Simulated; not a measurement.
# Single-point calculation of CsMgF3

The run: single-point calculation of CsMgF3 (5 atoms in the cell). Method and program: DFT PBEsol, scalar-relativistic, plane waves, PAW, no spin polarisation.

Figures and captions count atoms from 1; the log counts them from 0 in places.

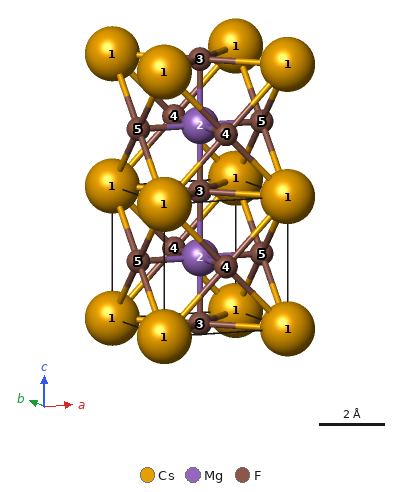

Fig. 1: The input geometry (ball-and-stick view of the cell of the calculation, repeated 1 × 1 × 2, seen slightly off an axis; atoms are numbered from 1 in the order of the input).

Input:
```yaml
crystal:
  lattice:
    - [4.1521246454, 0.0, 0.0]
    - [0.0, 4.1521246454, 0.0]
    - [0.0, 0.0, 4.1521246454]
  atoms:
    - { symbol: Cs, position: [0.0, 0.0, 0.0] }
    - { symbol: Mg, position: [0.5, 0.5, 0.5] }
    - { symbol: F, position: [0.5, 0.5, 0.0] }
    - { symbol: F, position: [0.5, 0.0, 0.5] }
    - { symbol: F, position: [0.0, 0.5, 0.5] }
basis:
  ecutwfc: 420
kpoints:
  mp_grid: { grid: [4, 4, 4] }
hamiltonian:
  xc: pbesol
scf:
  occupations: { method: gaussian, width: 0.05 }
output:
  forces: true
  stress: true
  eigenvalues: true
```

Run on 1 thread of Intel Xeon @ 2.50GHz (Skylake/Cascade Lake), 189 GiB of memory available, shared host.

Command:
```bash
dft run input.yaml --threads 1 --pin off --max-ram 2560MiB --backend cpu --events-out ev --progress --plain --runs-dir out
```

Output:
```
Engine: dft, x86_64-unknown-linux-gnu
Pseudopotentials: kind: paw
Pseudopotential: Cs, paw, valence charge 9, recommended cutoff 420 eV (normal), Cs.paw
Pseudopotential: Mg, paw, valence charge 10, recommended cutoff 420 eV (normal), Mg.paw
Pseudopotential: F, paw, valence charge 7, recommended cutoff 420 eV (normal), F.paw
Functional definition: PBEsol
  exchange = pbesol_x
  correlation = pbesol_c
Crystal: 5 atoms, lattice volume = 71.583 Å³
Basis set: ecut = 420 eV, 1365 PW (Γ), exchange–correlation on 60×60×60 points (8 copies of the dense FFT grid, shifted against one another)
Bands: 25, of which v1, the nominal top of the filled ones, is band 20 counted from 1 (19 counted from 0)
Symmetry: 48 space group operations
Space group: Pm-3m (ITA 221), of the structure as read, at distance tolerance 4.2e-5 Å
k-points: 10 of 64
Non-local potential: Cs, projectors of the file, l = 0: 3, l = 1: 2, l = 2: 2, l = 3: 2
Non-local potential: Mg, projectors of the file, l = 0: 3, l = 1: 2, l = 2: 1
Non-local potential: F, projectors of the file, l = 0: 2, l = 1: 2, l = 2: 1
PAW form: soft (Blöchl's): semilocal exchange-correlation on the pseudo side does not see the compensation charge
PAW frozen core: Cs, regenerated for the run's functional, and the local potential with it (the file was generated under x = pbe(κ = 0.804, μ = 0.2195149727645171), c = pbe(β = 0.06672455060314922))
PAW frozen core: Mg, regenerated for the run's functional, and the local potential with it (the file was generated under x = pbe(κ = 0.804, μ = 0.2195149727645171), c = pbe(β = 0.06672455060314922))
PAW frozen core: F, regenerated for the run's functional, and the local potential with it (the file was generated under x = pbe(κ = 0.804, μ = 0.2195149727645171), c = pbe(β = 0.06672455060314922))
PAW one-centre angular grid: Cs, 194 points (default); XC on 64 Gauss nodes
PAW one-centre angular grid: Mg, 110 points (default); XC on 64 Gauss nodes
PAW one-centre angular grid: F, 110 points (default); XC on 64 Gauss nodes
Initial density: superposition of atomic densities (neutral atoms: chi_scale 0, normalization atom), corrected by the library's trained network
Initial wavefunctions: pseudopotential atomic-orbital guess
Functional: x = pbesol(κ = 0.804, μ = 0.12345679012345678), c = pbesol(β = 0.046)
SCF iter   1: F=—  HF=-9906.831939 eV  |F-HF|=—  |Δ(HF+E_count)|=         —  Δρ=1.38e-2  dr2=8.61e-2  ethr=1.77e-3  ⟨swp⟩=6.5  Hψ=1257  notcnv=0
preconditioner: auto → Resta (q_TF=auto, 2.476 Å⁻¹)  ε∞=3.2  [insulator: Δε(μ)=6.878 eV  Ē_g=16.692 eV  σ=0.050 eV  W_gap=1.00  n_scr=18 (ndim 8)  ℏωp=24.8 eV  f_vac=0.001  D(μ)=0.00/eV (n_scr^D=0)  ε∞_Penn≈3.2]
SCF iter   2: F=—  HF=-9906.806738 eV  |F-HF|=—  |Δ(HF+E_count)|=   2.52e-2  Δρ=2.59e-3  dr2=1.67e-3  ethr=2.15e-4  ⟨swp⟩=2.0  Hψ=522  notcnv=0  defer=8
SCF iter   3: F=—  HF=-9906.806524 eV  |F-HF|=—  |Δ(HF+E_count)|=   2.13e-4  Δρ=8.69e-4  dr2=3.64e-4  ethr=4.17e-6  ⟨swp⟩=2.0  Hψ=393  notcnv=0
automatic band count: iteration 3 solves 24 bands in place of 25: the levels show a gap, and the empty bands left out lie too high to hold charge; the band table lists the bands solved (type scf.n_extra_bands for more)
SCF iter   4: F=—  HF=-9906.806637 eV  |F-HF|=—  |Δ(HF+E_count)|=   1.13e-4  Δρ=1.66e-4  dr2=1.35e-5  ethr=9.09e-7  ⟨swp⟩=2.5  Hψ=435  notcnv=0
SCF iter   5: F=—  HF=-9906.806719 eV  |F-HF|=—  |Δ(HF+E_count)|=   8.22e-5  Δρ=2.84e-5  dr2=4.56e-7  ethr=3.38e-8  ⟨swp⟩=2.0  Hψ=393  notcnv=0
SCF iter   6: F=-9906.806720 eV  HF=-9906.806720 eV  |F-HF|=1.74e-8  |Δ(HF+E_count)|=   7.43e-7  Δρ=8.04e-6  dr2=2.19e-8  ethr=2.50e-10  ⟨swp⟩=5.8  Hψ=1064  notcnv=0
SCF 1 converged in 6 iterations: F = -9906.806720 eV  dr2 = 2.19e-8
  greatest PAW one-centre occupation: 1.000 electrons in one spin orbital (limit 2), on the Mg atom at site 1 (counted from 0), in its partial waves of l = 0
```

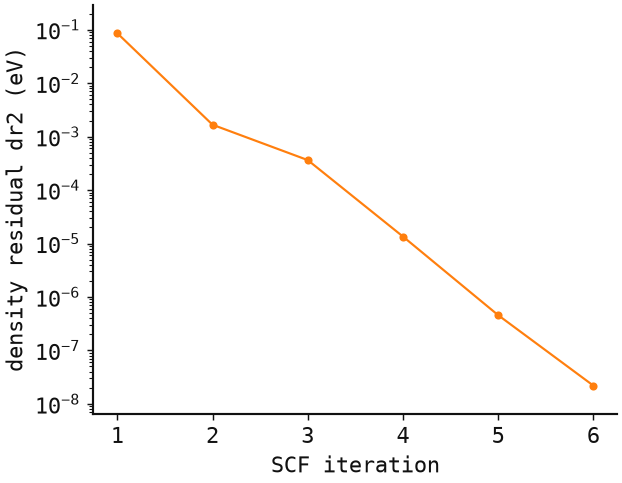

Fig. 2: Convergence of the self-consistent field: density residual dr2 against the SCF iteration. The residual falls at every step.

```
SCF converged after 6 iterations
Free energy (F): -9906.806720 eV
Harris-Foulkes:  -9906.806720 eV  (|F-HF|=1.74e-8)
Internal energy: -9906.806720 eV  (E = F + TS)
E sigma→0 (E₀):  -9906.806720 eV
Fermi energy:    7.613400 eV
--- Per-component energies (eV) ---
  E_band       = -405.461053
  E_kinetic    = 843.322083
  E_local      = -3519.744481  (includes V_loc(G=0)·N_el)
  E_nonlocal   = 348.245429
  E_hartree    = 1321.101076
  E_xc         = -441.266660
  E_vxc        = -472.914464  (∫ρ·V_xc dr)
  E_paw        = -5846.120127  (= ΣΔE_a)
  E_vpaw       = -246.581282  (= ΣTr[D̂ρ^β])
  E_aug_tail   = 0.006118  (compensation charges beyond the density's cutoff)
  E_ewald      = -2612.680508
  E_core_change = 0.330350  (= ΣΔE_core)
  E_smearing   = -0.000000  (= −TS)
  E_closure    = 0.000000  (closes the sum)
  Σ components = -9906.806720   (vs F -9906.806720, Δ=0.00e0)
--- Forces (eV/Å), atoms counted from 1 ---
  atom   1  Cs    -0.00000000     0.00000000    -0.00000000
  atom   2  Mg     0.00000000    -0.00000000     0.00000000
  atom   3  F      0.00000000    -0.00000000    -0.00000000
  atom   4  F      0.00000000    -0.00000000     0.00000000
  atom   5  F      0.00000000    -0.00000000     0.00000000
  max |Σ_I F_I| component: 1.21e-28 eV/Å
--- Stress (GPa, compression-positive) ---
        1.466073       0.000000       0.000000
        0.000000       1.466073       0.000000
        0.000000       0.000000       1.466073
  P = ⅓ Tr σ = 1.4661 GPa (14.661 kbar)
--- Band table (eV; the first three rows and the last of 10) ---
  k-point 0: bands = ["-67.1759", "-34.1241", "-34.1241", "-34.1241", "-16.0847", "-15.3636", "-15.3636", "-12.4155", "-0.2276", "-0.2276", "-0.2276", "2.2921", "2.2921", "2.2921", "3.2197", "3.2197", "3.2197", "4.1055", "4.1055", "4.1055", "11.1209", "12.5768", "12.5768", "15.5081"]
  k-point 1: bands = ["-67.1758", "-34.1259", "-34.1240", "-34.1240", "-15.9634", "-15.4317", "-15.3604", "-12.4755", "-0.0593", "0.0197", "0.0197", "2.0942", "2.0942", "2.1176", "3.0889", "3.1740", "3.1740", "3.4335", "3.8999", "3.8999", "12.1442", "13.1369", "13.6898", "15.7682"]
  k-point 2: bands = ["-67.1758", "-34.1277", "-34.1240", "-34.1240", "-15.7603", "-15.5815", "-15.3572", "-12.5352", "0.1568", "0.3820", "0.3820", "1.7033", "1.7033", "1.9783", "2.7770", "2.9656", "3.2947", "3.2947", "3.6163", "3.6163", "13.7730", "13.7783", "14.0495", "15.9951"]
  k-point 9: bands = ["-67.1758", "-34.1275", "-34.1275", "-34.1275", "-15.5000", "-15.5000", "-15.5000", "-12.4901", "-0.9391", "-0.9391", "-0.9391", "0.2225", "2.8051", "2.8051", "3.7835", "3.7835", "3.7835", "3.9985", "3.9985", "3.9985", "13.0075", "13.0075", "13.0075", "16.8282"]
```

Summary:

- outcome: converged
- space group (tolerance 0.01 Å): Pm-3m (221)
- electrons treated: 40
- free energy: −9906.8067 eV
- Fermi energy: 7.613 eV
- gap on the k-point mesh: 7.02 eV
- pressure: 1.47 GPa
- largest force (length of the vector): under 0.001 eV/Å
- wall time: 2.5 s
- peak memory: 0.34 GiB
